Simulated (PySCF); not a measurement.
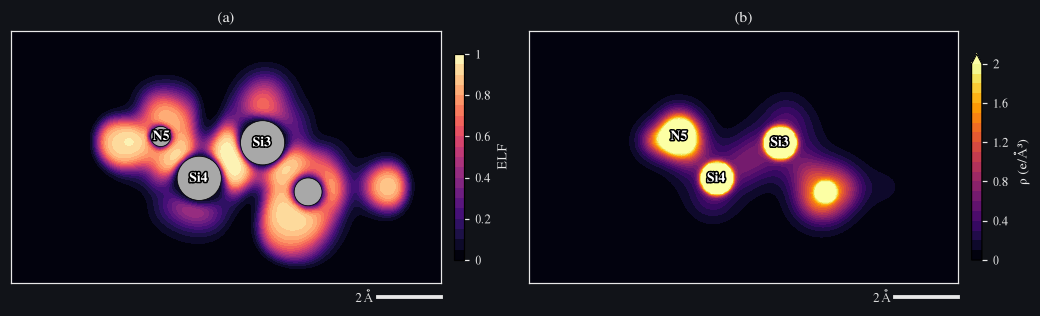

The picture shows: CH9NSSi2 (SMILES CS[SiH2][SiH2]N). (a) ELF; (b) total electron density on the plane of atoms Si3, Si4 and N5. Grey discs cover the atomic cores in the ELF map.

Geometry: GFN2-xTB, MD frame at 250 fs, 300 K.

Method: PBE0/pcSseg-1, SCF density, gas phase, non-relativistic (PySCF 2.14.0).

| atom | x (Å) | y (Å) | z (Å) |
| --- | --- | --- | --- |
| C | -2.9379 | -0.9733 | -0.4092 |
| S | -1.7667 | -0.5545 | 0.9189 |
| Si | -0.1461 | 0.3089 | -0.1957 |
| Si | 1.6518 | -1.0115 | 0.3715 |
| N | 3.0552 | -0.1222 | -0.3250 |
| H | -3.9117 | -0.6172 | -0.1375 |
| H | -2.6464 | -0.4123 | -1.3334 |
| H | -2.9742 | -2.0707 | -0.4358 |
| H | -0.1446 | 1.8096 | -0.0092 |
| H | -0.8716 | 0.3706 | -1.4662 |
| H | 1.7818 | -1.2206 | 1.8086 |
| H | 1.7154 | -2.3595 | -0.2814 |
| H | 3.3417 | 0.7875 | -0.0312 |
| H | 3.8695 | -0.6000 | -0.5896 |

Describe what can be read from this map.

- The plane passes through Si and N nuclei.
- Si–N (1.80 Å): ρ is about 0.94 e/Å³ halfway; the ELF peaks at about 0.90 between the atoms; a shared but strongly polarised pair.
- Si–Si (2.30 Å): ρ is about 0.69 e/Å³ halfway; the ELF peaks at about 1 between the atoms (a covalent bond).
- The ELF also peaks beside S2, away from the bonds: lone-pair regions.

Timing: the PBE0/pcSseg-1 NMR shielding run behind this (14 atoms in its input) needed 17 s of wall time on one thread of Arm Neoverse V2, with a peak memory of 0.71 GiB. The host was shared with other jobs, which can slow a run.
